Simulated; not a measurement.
# IrPt3: one candidate of a structure search, part 4 of 4

The task: take a trial cell of IrPt3 to zero force and stress.

DFT PBE, scalar-relativistic, plane waves, PAW. The steps go on from the part before.

### Step 5. Relaxation on the finer mesh

The end of the coarse run is made exact in the group found at a tolerance of 0.06 Å and reduced to its primitive cell.

input.yaml

```yaml
crystal:
  lattice:
    - [5.044599159, 0.0, 0.0]
    - [0.0, 5.044599159, 0.0]
    - [0.0, 0.0, 2.6466416371]
  atoms:
    - { symbol: Ir, position: [0.0, 0.0, 0.0] }
    - { symbol: Pt, position: [0.5, 0.0, 0.5] }
    - { symbol: Pt, position: [0.0, 0.5, 0.5] }
    - { symbol: Pt, position: [0.5, 0.5, 0.5] }
basis:
  ecutwfc: 420
kpoints:
  mp_grid: { grid: [10, 10, 18] }
hamiltonian:
  xc: pbe
scf:
  occupations: { method: gaussian, width: 0.1 }
output:
  forces: true
  stress: true
  eigenvalues: true
  write_density: true
  write_potential: true
  elf: true
  volumetric_format: npy
relax:
  adjacent_minimum: "off"
  f_tol: 0.01
  max_steps: 80
  cell: { stress_tol: 0.05 }
```

The run is started by

```bash
$ dft run input.yaml --threads 1 --pin off --max-ram 2560MiB --backend cpu --events-out ev --progress --plain --runs-dir out
```

What it wrote:

```text
Warning: RAYON_NUM_THREADS=1 ignored (pool sized by the plan → 1); use --threads N
Engine: dft, aarch64-unknown-linux-gnu
Pseudopotentials: kind: paw
Pseudopotential: Ir, paw, valence charge 17, recommended cutoff 420 eV (normal), Ir.paw
Pseudopotential: Pt, paw, valence charge 18, recommended cutoff 420 eV (normal), Pt.paw
Functional definition: PBE
  parameter kappa = 0.804
  parameter beta = 0.06672455060314922
  exchange = pbe_x(kappa = kappa, mu = beta*pi^2/3)
  correlation = pbe_c(beta = beta)
Crystal: 4 atoms, lattice volume = 67.352 Å³
Basis set: ecut = 420 eV, 1317 PW (Γ), exchange–correlation on 72×72×36 points (8 copies of the dense FFT grid, shifted against one another)
Bands: 43, of which v1, the nominal top of the filled ones, is band 36 counted from 1 (35 counted from 0)
Symmetry: 16 space group operations
Space group: P4/mmm (ITA 123), of the structure as read, at distance tolerance 4.1e-5 Å
k-points: 210 of 1800
Non-local potential: Ir, projectors of the file, l = 0: 3, l = 1: 2, l = 2: 2, l = 3: 1
Non-local potential: Pt, projectors of the file, l = 0: 3, l = 1: 2, l = 2: 2, l = 3: 1
PAW form: soft (Blöchl's): semilocal exchange-correlation on the pseudo side does not see the compensation charge
PAW one-centre angular grid: Ir, 590 points (default); XC on 64 Gauss nodes
PAW one-centre angular grid: Pt, 590 points (default); XC on 64 Gauss nodes
Initial density: superposition of atomic densities (neutral atoms: chi_scale 0, normalization atom), corrected by the library's trained network
Initial wavefunctions: pseudopotential atomic-orbital guess
Functional: x = pbe(κ = 0.804, μ = 0.2195149727645171), c = pbe(β = 0.06672455060314922)
SCF iter   1: F=—  HF=-49502.696471 eV  |F-HF|=—  |Δ(HF+E_count)|=         —  Δρ=2.11e-2  dr2=9.50e-1  ethr=1.77e-3  ⟨swp⟩=5.7  Hψ=31304  notcnv=0  defer=44
preconditioner: auto → Kerker (q_TF=auto, 2.752 Å⁻¹)  [metal: Δε(μ)=0.001 eV  Ē_g=7.527 eV  σ=0.100 eV  W_gap=0.00  n_scr=22 (ndim 8)  ℏωp=28.3 eV  f_vac=0.000  D(μ)=5.46/eV (n_scr^D=70)]
SCF iter   2: F=—  HF=-49502.654825 eV  |F-HF|=—  |Δ(HF+E_count)|=   4.16e-2  Δρ=1.04e-2  dr2=2.78e-1  ethr=1.34e-3  ⟨swp⟩=1.0  Hψ=10710  notcnv=0  defer=46
SCF iter   3: F=—  HF=-49502.635393 eV  |F-HF|=—  |Δ(HF+E_count)|=   1.94e-2  Δρ=1.96e-3  dr2=8.45e-3  ethr=3.91e-4  ⟨swp⟩=1.0  Hψ=8649  notcnv=0  defer=47
SCF iter   4: F=—  HF=-49502.634040 eV  |F-HF|=—  |Δ(HF+E_count)|=   1.35e-3  Δρ=4.29e-4  dr2=1.90e-4  ethr=1.19e-5  ⟨swp⟩=1.2  Hψ=8838  notcnv=0  defer=47
SCF iter   5: F=—  HF=-49502.634024 eV  |F-HF|=—  |Δ(HF+E_count)|=   1.55e-5  Δρ=1.32e-4  dr2=1.39e-5  ethr=2.67e-7  ⟨swp⟩=2.2  Hψ=12161  notcnv=0  defer=47
SCF iter   6: F=—  HF=-49502.633962 eV  |F-HF|=—  |Δ(HF+E_count)|=   6.26e-5  Δρ=3.62e-5  dr2=1.21e-6  ethr=1.95e-8  ⟨swp⟩=1.3  Hψ=9085  notcnv=0  defer=77
SCF iter   7: F=-49502.633962 eV  HF=-49502.633962 eV  |F-HF|=6.11e-10  |Δ(HF+E_count)|=   1.07e-7  Δρ=7.64e-6  dr2=2.86e-8  ethr=1.41e-10  ⟨swp⟩=9.9  Hψ=57378  notcnv=0
SCF 1 converged in 7 iterations: F = -49502.633962 eV  dr2 = 2.86e-8
relax step   1: F+E_penalty+E_count = -49502.63396169 eV  Δ(F+E_penalty+E_count) = +0.000e0 eV  max|allowed force component| = 5.285e-29 eV/Å  Δτ_max = 0.0000 Å  P = -0.525 GPa  Ω = 67.352 Å³  (7 SCF iters, dr2 threshold 1.00e-7 eV, accepted)
Crystal: 4 atoms, lattice volume = 66.955 Å³
Basis set: ecut = 420 eV, 1333 PW (Γ), exchange–correlation on 72×72×36 points (8 copies of the dense FFT grid, shifted against one another)
Initial density: handed on by an earlier stage of this run
Initial wavefunctions: those handed on with the density
iter 1 solved again at ethr=6.46e-6 eV; its pass at ethr=3.10e-3 eV (dr2=4.58e-3 eV) is discarded
SCF iter   1: F=—  HF=-49502.636565 eV  |F-HF|=—  |Δ(HF+E_count)|=         —  Δρ=3.08e-3  dr2=4.36e-3  ethr=6.46e-6  ⟨swp⟩=1.6  Hψ=44098  notcnv=0
preconditioner: auto → Kerker (q_TF=auto, 2.755 Å⁻¹)  [metal: Δε(μ)=0.001 eV  Ē_g=7.586 eV  σ=0.100 eV  W_gap=0.00  n_scr=22 (ndim 8)  ℏωp=28.3 eV  f_vac=0.000  D(μ)=4.84/eV (n_scr^D=50)]
SCF iter   2: F=—  HF=-49502.636245 eV  |F-HF|=—  |Δ(HF+E_count)|=   3.19e-4  Δρ=1.41e-3  dr2=9.55e-4  ethr=6.14e-6  ⟨swp⟩=1.0  Hψ=9030  notcnv=0
SCF iter   3: F=—  HF=-49502.636190 eV  |F-HF|=—  |Δ(HF+E_count)|=   5.48e-5  Δρ=1.88e-4  dr2=2.56e-5  ethr=1.34e-6  ⟨swp⟩=1.0  Hψ=9030  notcnv=0
SCF iter   4: F=—  HF=-49502.636111 eV  |F-HF|=—  |Δ(HF+E_count)|=   7.89e-5  Δρ=3.61e-5  dr2=1.42e-6  ethr=3.61e-8  ⟨swp⟩=1.0  Hψ=9032  notcnv=0
iter 5 did not close the SCF: its close was put off for the readings that it lacked (scf_convergence_deferred on its scf_iter line)
SCF iter   5: F=-49502.636111 eV  HF=-49502.636111 eV  |F-HF|=4.08e-8  |Δ(HF+E_count)|=   1.60e-7  Δρ=8.25e-6  dr2=7.53e-8  ethr=2.00e-9  ⟨swp⟩=2.0  Hψ=11067  notcnv=0
SCF iter   6: F=-49502.636111 eV  HF=-49502.636111 eV  |F-HF|=9.90e-10  |Δ(HF+E_count)|=   6.30e-9  Δρ=1.99e-6  dr2=2.70e-9  ethr=1.06e-10  ⟨swp⟩=5.4  Hψ=48944  notcnv=0
the search or the solves at the SCF's close seem to have found levels that the self-consistency loop had missed (the run counts 1). By its estimate they hold under 1e-12 electrons; where the run keeps them, the occupations were computed again with them
SCF 2 converged in 6 iterations: F = -49502.636111 eV  dr2 = 2.70e-9
relax step   2: F+E_penalty+E_count = -49502.63611130 eV  Δ(F+E_penalty+E_count) = -2.150e-3 eV  max|allowed force component| = 2.800e-29 eV/Å  Δτ_max = 0.0000 Å  P = +1.229 GPa  Ω = 66.955 Å³  energy of the carried Pulay correction = +2.465e-4 eV  (6 SCF iters, dr2 threshold 4.00e-7 eV, accepted)
Crystal: 4 atoms, lattice volume = 67.339 Å³
iter 1 solved again at ethr=3.83e-7 eV; its pass at ethr=3.10e-3 eV (dr2=2.72e-4 eV) is discarded
SCF iter   1: F=—  HF=-49502.642674 eV  |F-HF|=—  |Δ(HF+E_count)|=         —  Δρ=1.23e-3  dr2=3.01e-4  ethr=3.83e-7  ⟨swp⟩=2.1  Hψ=44049  notcnv=0
preconditioner: auto → Kerker (q_TF=auto, 2.752 Å⁻¹)  [metal: Δε(μ)=0.008 eV  Ē_g=7.539 eV  σ=0.100 eV  W_gap=0.04  n_scr=22 (ndim 8)  ℏωp=28.3 eV  f_vac=0.000  D(μ)=5.10/eV (n_scr^D=66)]
SCF iter   2: F=—  HF=-49502.642566 eV  |F-HF|=—  |Δ(HF+E_count)|=   1.08e-4  Δρ=6.14e-4  dr2=8.51e-5  ethr=3.83e-7  ⟨swp⟩=1.0  Hψ=9030  notcnv=0
SCF iter   3: F=—  HF=-49502.642561 eV  |F-HF|=—  |Δ(HF+E_count)|=   5.10e-6  Δρ=7.92e-5  dr2=3.75e-6  ethr=1.20e-7  ⟨swp⟩=1.0  Hψ=9030  notcnv=0
iter 4 did not close the SCF: its close was put off for the readings that it lacked (scf_convergence_deferred on its scf_iter line)
SCF iter   4: F=-49502.642561 eV  HF=-49502.642561 eV  |F-HF|=9.04e-9  |Δ(HF+E_count)|=   1.26e-7  Δρ=1.22e-5  dr2=8.65e-8  ethr=5.28e-9  ⟨swp⟩=2.1  Hψ=13000  notcnv=0
iter 5 did not close the SCF: its close was put off for the readings that it lacked (scf_convergence_deferred on its scf_iter line)
SCF iter   5: F=-49502.642561 eV  HF=-49502.642561 eV  |F-HF|=7.28e-10  |Δ(HF+E_count)|=   9.78e-9  Δρ=2.88e-6  dr2=5.50e-9  ethr=1.22e-10  ⟨swp⟩=2.0  Hψ=11726  notcnv=0
SCF iter   6: F=-49502.642561 eV  HF=-49502.642561 eV  |F-HF|=1.02e-10  |Δ(HF+E_count)|=  4.87e-10  Δρ=7.41e-7  dr2=3.89e-10  ethr=7.74e-12  ⟨swp⟩=4.9  Hψ=44714  notcnv=0
SCF 3 converged in 6 iterations: F = -49502.642561 eV  dr2 = 3.89e-10
relax step   3: F+E_penalty+E_count = -49502.64256072 eV  Δ(F+E_penalty+E_count) = -6.449e-3 eV  max|allowed force component| = 4.023e-29 eV/Å  Δτ_max = 0.0000 Å  P = -0.318 GPa  Ω = 67.339 Å³  energy of the carried Pulay correction = +4.178e-5 eV  (6 SCF iters, dr2 threshold 4.00e-7 eV, accepted)
Crystal: 4 atoms, lattice volume = 67.221 Å³
iter 1 solved again at ethr=3.24e-7 eV; its pass at ethr=3.10e-3 eV (dr2=2.30e-4 eV) is discarded
SCF iter   1: F=—  HF=-49502.642792 eV  |F-HF|=—  |Δ(HF+E_count)|=         —  Δρ=3.48e-4  dr2=2.39e-4  ethr=3.24e-7  ⟨swp⟩=2.7  Hψ=35061  notcnv=0
preconditioner: auto → Kerker (q_TF=auto, 2.753 Å⁻¹)  [metal: Δε(μ)=0.009 eV  Ē_g=7.553 eV  σ=0.100 eV  W_gap=0.05  n_scr=22 (ndim 8)  ℏωp=28.3 eV  f_vac=0.000  D(μ)=5.08/eV (n_scr^D=66)]
SCF iter   2: F=—  HF=-49502.642706 eV  |F-HF|=—  |Δ(HF+E_count)|=   8.59e-5  Δρ=1.78e-4  dr2=7.08e-5  ethr=3.24e-7  ⟨swp⟩=1.0  Hψ=9030  notcnv=0
SCF iter   3: F=—  HF=-49502.642701 eV  |F-HF|=—  |Δ(HF+E_count)|=   5.02e-6  Δρ=2.85e-5  dr2=1.64e-6  ethr=9.97e-8  ⟨swp⟩=1.0  Hψ=9030  notcnv=0
iter 4 did not close the SCF: its close was put off for the readings that it lacked (scf_convergence_deferred on its scf_iter line)
SCF iter   4: F=-49502.642701 eV  HF=-49502.642701 eV  |F-HF|=2.52e-8  |Δ(HF+E_count)|=   2.24e-7  Δρ=5.59e-6  dr2=3.92e-8  ethr=2.31e-9  ⟨swp⟩=1.0  Hψ=9033  notcnv=0
iter 5 did not close the SCF: its close was put off for the readings that it lacked (scf_convergence_deferred on its scf_iter line)
SCF iter   5: F=-49502.642701 eV  HF=-49502.642701 eV  |F-HF|=8.37e-10  |Δ(HF+E_count)|=   6.40e-9  Δρ=1.39e-6  dr2=1.75e-9  ethr=5.53e-11  ⟨swp⟩=2.3  Hψ=12456  notcnv=0
SCF iter   6: F=-49502.642701 eV  HF=-49502.642701 eV  |F-HF|=2.18e-11  |Δ(HF+E_count)|=  8.00e-11  Δρ=3.94e-7  dr2=1.26e-10  ethr=2.46e-12  ⟨swp⟩=4.3  Hψ=44671  notcnv=0
SCF 4 converged in 6 iterations: F = -49502.642701 eV  dr2 = 1.26e-10
relax step   4: F+E_penalty+E_count = -49502.64270117 eV  Δ(F+E_penalty+E_count) = -1.404e-4 eV  max|allowed force component| = 4.181e-29 eV/Å  Δτ_max = 0.0000 Å  P = +0.075 GPa  Ω = 67.221 Å³  energy of the carried Pulay correction = +9.537e-5 eV  (6 SCF iters, dr2 threshold 3.53e-7 eV, accepted)
Crystal: 4 atoms, lattice volume = 67.245 Å³
iter 1 solved again at ethr=2.37e-8 eV; its pass at ethr=3.10e-3 eV (dr2=1.69e-5 eV) is discarded
SCF iter   1: F=—  HF=-49502.642776 eV  |F-HF|=—  |Δ(HF+E_count)|=         —  Δρ=9.78e-5  dr2=1.69e-5  ethr=2.37e-8  ⟨swp⟩=2.6  Hψ=34116  notcnv=0
preconditioner: auto → Kerker (q_TF=auto, 2.753 Å⁻¹)  [metal: Δε(μ)=0.008 eV  Ē_g=7.550 eV  σ=0.100 eV  W_gap=0.04  n_scr=22 (ndim 8)  ℏωp=28.3 eV  f_vac=0.000  D(μ)=5.07/eV (n_scr^D=66)]
SCF iter   2: F=—  HF=-49502.642700 eV  |F-HF|=—  |Δ(HF+E_count)|=   7.59e-5  Δρ=4.71e-5  dr2=4.74e-6  ethr=2.37e-8  ⟨swp⟩=1.0  Hψ=9030  notcnv=0
SCF iter   3: F=—  HF=-49502.642699 eV  |F-HF|=—  |Δ(HF+E_count)|=   3.37e-7  Δρ=8.25e-6  dr2=1.53e-7  ethr=6.68e-9  ⟨swp⟩=1.0  Hψ=9030  notcnv=0
iter 4 did not close the SCF: its close was put off for the readings that it lacked (scf_convergence_deferred on its scf_iter line)
SCF iter   4: F=-49502.642699 eV  HF=-49502.642699 eV  |F-HF|=1.85e-9  |Δ(HF+E_count)|=   2.01e-8  Δρ=1.74e-6  dr2=3.06e-9  ethr=2.15e-10  ⟨swp⟩=1.0  Hψ=9030  notcnv=0
iter 5 did not close the SCF: its close was put off for the readings that it lacked (scf_convergence_deferred on its scf_iter line)
SCF iter   5: F=-49502.642699 eV  HF=-49502.642699 eV  |F-HF|=1.82e-10  |Δ(HF+E_count)|=   1.03e-9  Δρ=5.47e-7  dr2=3.13e-10  ethr=4.31e-12  ⟨swp⟩=2.0  Hψ=13044  notcnv=0
SCF iter   6: F=-49502.642699 eV  HF=-49502.642699 eV  |F-HF|=0.00e0  |Δ(HF+E_count)|=  3.64e-11  Δρ=1.47e-7  dr2=1.38e-11  ethr=1.00e-12  ⟨swp⟩=4.4  Hψ=39574  notcnv=0
SCF 5 converged in 6 iterations: F = -49502.642699 eV  dr2 = 1.38e-11
relax step   5: F+E_penalty+E_count = -49502.64269933 eV  Δ(F+E_penalty+E_count) = +1.841e-6 eV  max|allowed force component| = 4.260e-29 eV/Å  Δτ_max = 0.0000 Å  P = -0.000 GPa  Ω = 67.245 Å³  energy of the carried Pulay correction = +8.518e-5 eV  (6 SCF iters, accepted)
Initial wavefunctions: pseudopotential atomic-orbital guess (no wavefunctions were taken with the density)
iter 1 solved again at ethr=6.10e-8 eV; its pass at ethr=3.10e-3 eV (dr2=4.33e-5 eV) is discarded
SCF iter   1: F=—  HF=-49502.642668 eV  |F-HF|=—  |Δ(HF+E_count)|=         —  Δρ=2.95e-5  dr2=8.47e-8  ethr=6.10e-8  ⟨swp⟩=3.0  Hψ=51989  notcnv=0
preconditioner: auto → Kerker (q_TF=auto, 2.753 Å⁻¹)  [metal: Δε(μ)=0.009 eV  Ē_g=7.550 eV  σ=0.100 eV  W_gap=0.05  n_scr=22 (ndim 8)  ℏωp=28.3 eV  f_vac=0.000  D(μ)=5.07/eV (n_scr^D=66)]
SCF iter   2: F=—  HF=-49502.642588 eV  |F-HF|=—  |Δ(HF+E_count)|=   8.06e-5  Δρ=1.45e-5  dr2=1.82e-8  ethr=1.19e-10  ⟨swp⟩=2.1  Hψ=15554  notcnv=0
SCF iter   3: F=—  HF=-49502.642588 eV  |F-HF|=—  |Δ(HF+E_count)|=   7.82e-8  Δρ=2.09e-6  dr2=1.22e-9  ethr=2.57e-11  ⟨swp⟩=2.4  Hψ=16231  notcnv=0
iter 4 did not close the SCF: its close was put off for the readings that it lacked (scf_convergence_deferred on its scf_iter line)
SCF iter   4: F=-49502.642588 eV  HF=-49502.642588 eV  |F-HF|=0.00e0  |Δ(HF+E_count)|=   1.08e-9  Δρ=2.95e-7  dr2=2.36e-11  ethr=1.71e-12  ⟨swp⟩=2.2  Hψ=11836  notcnv=0
iter 5 did not close the SCF: its close was put off for the readings that it lacked (scf_convergence_deferred on its scf_iter line)
SCF iter   5: F=-49502.642588 eV  HF=-49502.642588 eV  |F-HF|=0.00e0  |Δ(HF+E_count)|=  1.46e-11  Δρ=7.88e-8  dr2=2.82e-12  ethr=1.00e-12  ⟨swp⟩=1.0  Hψ=9030  notcnv=0
iter 6 did not close the SCF: its close was put off for the readings that it lacked (scf_convergence_deferred on its scf_iter line)
SCF iter   6: F=-49502.642588 eV  HF=-49502.642588 eV  |F-HF|=0.00e0  |Δ(HF+E_count)|=    0.00e0  Δρ=1.37e-8  dr2=2.10e-13  ethr=1.00e-12  ⟨swp⟩=1.0  Hψ=9030  notcnv=0
iter 7 did not close the SCF: its close was put off for the readings that it lacked (scf_convergence_deferred on its scf_iter line)
SCF iter   7: F=-49502.642588 eV  HF=-49502.642588 eV  |F-HF|=7.28e-12  |Δ(HF+E_count)|=    0.00e0  Δρ=4.05e-9  dr2=1.67e-14  ethr=1.00e-12  ⟨swp⟩=1.0  Hψ=9030  notcnv=0
SCF iter   8: F=-49502.642588 eV  HF=-49502.642588 eV  |F-HF|=1.46e-11  |Δ(HF+E_count)|=  7.28e-12  Δρ=6.70e-10  dr2=3.34e-16  ethr=1.00e-12  ⟨swp⟩=2.0  Hψ=22936  notcnv=0
SCF 6 converged in 8 iterations: F = -49502.642588 eV  dr2 = 3.34e-16
relax step   6: F+E_penalty+E_count = -49502.64258780 eV  Δ(F+E_penalty+E_count) = +1.115e-4 eV  max|allowed force component| = 3.550e-29 eV/Å  Δτ_max = 0.0000 Å  P = +0.002 GPa  Ω = 67.245 Å³  stress off target by 8.44e-3 GPa  SCF on the basis re-selected at this cell (its energy is not comparable with the rows above)  (8 SCF iters)
basis re-selected at this cell: Δ(F+E_penalty+E_count) = +1.115e-4 eV, ΔP = +0.002 GPa vs the last step (what re-selecting the basis moved, of the pressure what is left beyond the Pulay correction that the steps carried, after the strain that the cell walked since its last selection, with what the two solves' SCF thresholds leave and, on support functions, any second-order correction that the steps lacked; it is no measure of the basis error at this ecutwfc). This SCF's stress stands 8.44e-3 GPa from its target on what of the cell is left free (relax.cell.stress_tol is 5.00e-2 GPa) and its largest allowed force component is 3.55e-29 eV/Å (relax.f_tol is 1.00e-2 eV/Å): within both
SCF converged after 8 iterations
Free energy (F): -49502.642588 eV
Harris-Foulkes:  -49502.642588 eV  (|F-HF|=1.46e-11)
Internal energy: -49502.617217 eV  (E = F + TS)
E sigma→0 (E₀):  -49502.629902 eV
Entropy (-TS):   -0.025371 eV (-6.343 meV/atom)
Fermi energy:    20.237886 eV
--- Per-component energies (eV) ---
  E_band       = -698.905816
  E_kinetic    = 2533.656813
  E_local      = -6314.592512  (includes V_loc(G=0)·N_el)
  E_nonlocal   = 672.900848
  E_hartree    = 2357.308798
  E_xc         = -1051.289403
  E_vxc        = -1205.758398  (∫ρ·V_xc dr)
  E_paw        = -37586.233178  (= ΣΔE_a)
  E_vpaw       = -1099.730806  (= ΣTr[D̂ρ^β])
  E_aug_tail   = 0.000644  (compensation charges beyond the density's cutoff)
  E_ewald      = -10114.369227
  E_smearing   = -0.025371  (= −TS)
  E_closure    = 0.000000  (closes the sum)
  Σ components = -49502.642588   (vs F -49502.642588, Δ=0.00e0)
--- Forces (eV/Å), atoms counted from 1 ---
  atom   1  Ir    -0.00000000    -0.00000000     0.00000000
  atom   2  Pt    -0.00000000     0.00000000     0.00000000
  atom   3  Pt     0.00000000     0.00000000     0.00000000
  atom   4  Pt     0.00000000     0.00000000     0.00000000
  max |Σ_I F_I| component: 8.52e-29 eV/Å
--- Stress (GPa, compression-positive) ---
       -0.000981       0.000000       0.000000
        0.000000      -0.000981       0.000000
        0.000000       0.000000       0.008439
  P = ⅓ Tr σ = 0.0022 GPa (0.022 kbar)
--- Band table (eV; the first three rows and the last of 210) ---
  k-point 0: bands = ["-78.0754", "-78.0712", "-77.8657", "-71.7736", "-32.5315", "-32.5315", "-32.2706", "-32.2706", "-32.1231", "-32.1149", "-31.8824", "-31.8687", "-31.8687", "-28.5529", "-28.5056", "-28.5056", "11.1902", "13.6289", "13.8219", "14.1552", "14.2060", "14.2652", "15.1341", "16.3292", "16.8238", "17.9515", "17.9515", "18.3638", "18.5291", "18.5291", "18.8335", "19.5461", "19.5461", "20.6579", "20.6579", "20.6930", "21.2199", "21.2199", "22.0549", "25.0055", "25.0055", "25.0163", "25.3207"]
  k-point 1: bands = ["-78.0746", "-78.0704", "-77.8649", "-71.7725", "-32.5300", "-32.5300", "-32.2691", "-32.2691", "-32.1368", "-32.1285", "-31.8960", "-31.8677", "-31.8677", "-28.5709", "-28.5041", "-28.5041", "11.2845", "13.7403", "13.9201", "14.1891", "14.2493", "14.3218", "15.2693", "16.3804", "16.9077", "17.7008", "17.7008", "18.3750", "18.4018", "18.4018", "18.8417", "19.4958", "19.4958", "20.6058", "20.6058", "20.6837", "21.3411", "21.3411", "22.0295", "24.9950", "25.3069", "25.3069", "25.3160"]
  k-point 2: bands = ["-78.0725", "-78.0683", "-77.8628", "-71.7695", "-32.5257", "-32.5257", "-32.2649", "-32.2649", "-32.1761", "-32.1675", "-31.9348", "-31.8646", "-31.8646", "-28.6224", "-28.4997", "-28.4997", "11.5573", "14.0451", "14.1123", "14.2890", "14.4692", "14.5057", "15.6703", "16.5374", "17.1309", "17.1309", "17.1655", "18.1210", "18.1210", "18.4072", "18.8645", "19.1372", "19.1372", "20.4244", "20.4244", "20.6556", "21.8263", "21.8263", "21.9537", "24.9324", "25.3042", "26.0719", "26.0719"]
  k-point 209: bands = ["-78.0470", "-78.0470", "-77.8452", "-71.7384", "-32.5579", "-32.5579", "-32.3310", "-32.2388", "-32.2331", "-32.2289", "-32.2170", "-32.0904", "-32.0904", "-29.1241", "-28.4517", "-28.4517", "14.4313", "14.5671", "14.5671", "15.0424", "15.0757", "15.9254", "15.9254", "16.4897", "17.2404", "17.2404", "17.4627", "17.5682", "17.9008", "18.6625", "18.6625", "19.5768", "20.9123", "20.9123", "21.0764", "21.7058", "22.3030", "23.5010", "23.5010", "24.9774", "25.6163", "26.4258", "26.4258"]
--- Relaxed structure (5 steps of the walk, 5 accepted, 1 SCFs on fresh bases) ---
  F+E_penalty+E_count = -49502.64258780 eV   max|allowed force component| = 3.550e-29 eV/Å   (the final SCF, on the basis selected at the relaxed cell)
  cell:  # Å, volume = 67.2450 Å³
    - [5.062339411333148, 2.313286244178747e-34, 0.0]
    - [2.313286244178747e-34, 5.062339411333148, 0.0]
    - [0.0, 0.0, 2.6239612090798863]
  atoms:
    - { symbol: Ir, position: [3.8634776961143144e-36, -5.971146921768957e-37, 0.0] }
    - { symbol: Pt, position: [0.5, -5.0390654510537875e-37, 0.5] }
    - { symbol: Pt, position: [-1.1511206163332175e-36, 0.5, 0.5] }
    - { symbol: Pt, position: [0.5, 0.5, 0.5] }
```

It took 3.3 min on 1 thread of Arm Neoverse V1, shared host; peak memory 0.66 GiB.

Relaxation path:

```
step  energy from step 1 (eV/cell)  largest force component (eV/Å)  pressure (GPa)  volume (Å³)
   1                        0.0000                          0.0000           -0.52        67.35
   2                       -0.0021                          0.0000            1.23        66.96
   3                       -0.0086                          0.0000           -0.32        67.34
   4                       -0.0087                          0.0000            0.08        67.22
   5                       -0.0087                          0.0000            0.00        67.24
   6                       -0.0086                          0.0000            0.00        67.24
```

Step 1 is the start. Step 6 repeats the geometry before it on a plane-wave basis chosen anew for that cell, so its energy need not be comparable with the rows above.

|  | before | after | change |
| --- | --- | --- | --- |
| a (Å) | 5.045 | 5.062 | +0.4 % |
| b (Å) | 5.045 | 5.062 | +0.4 % |
| c (Å) | 2.647 | 2.624 | -0.9 % |
| volume (Å³/atom) | 16.84 | 16.81 | -0.2 % |
| shortest distance (Å) | 2.522 | 2.531 | +0.4 % |
| space group (0.01 Å) | P4/mmm | P4/mmm | same |

The run keeps the 16 symmetry operations of the start, so it could not have lowered the symmetry.

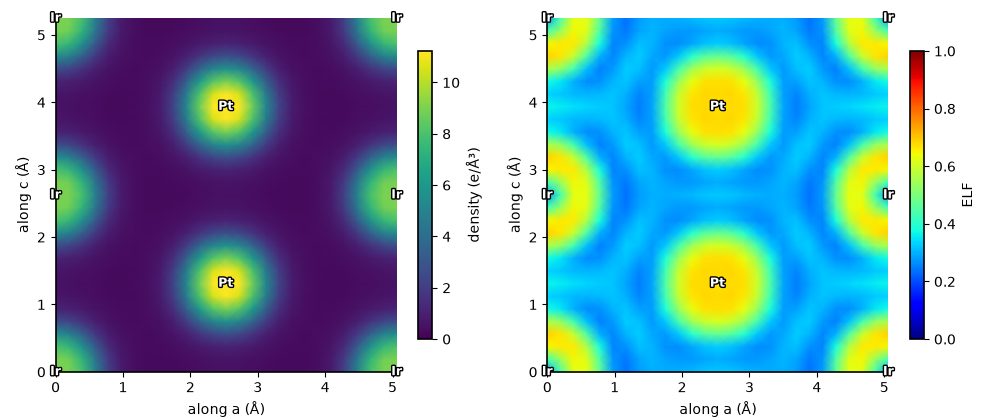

Density (left) and ELF (right) in a lattice plane of the grid's cell (edges 5.06 and 2.62 Å, at 1.000 of the third edge), which holds Ir and Pt. Only atoms in the plane are labelled. Both are smooth fields of the valence electrons: close to the nuclei they are not physical.

### Step 6. What came out

The summary covers parts 1 to 4. Changes of volume or cell count from the first structure of part 1.

| quantity | value |
| --- | --- |
| symmetry at the end (tolerance 0.05 Å) | space group P4/mmm (No. 123) |
| conventional cell | a = 5.062 Å, b = 5.062 Å, c = 2.624 Å, α = 90.00°, β = 90.00°, γ = 90.00° |
| volume | 16.81 Å³/atom |
| energy over the elements | +0.43 eV/atom |
| gap on the mesh | none (metal) |

What this shows: The space group P4/mmm (No. 123) is kept, and the volume per atom shrinks by 0.6 % from the first guess. With a positive formation energy it can't be a ground state. No finished test with a distortion of lower symmetry is shown, so the end may be a saddle point. Spin-orbit coupling is left out for Ir, Pt. Other magnetic orders were not searched.
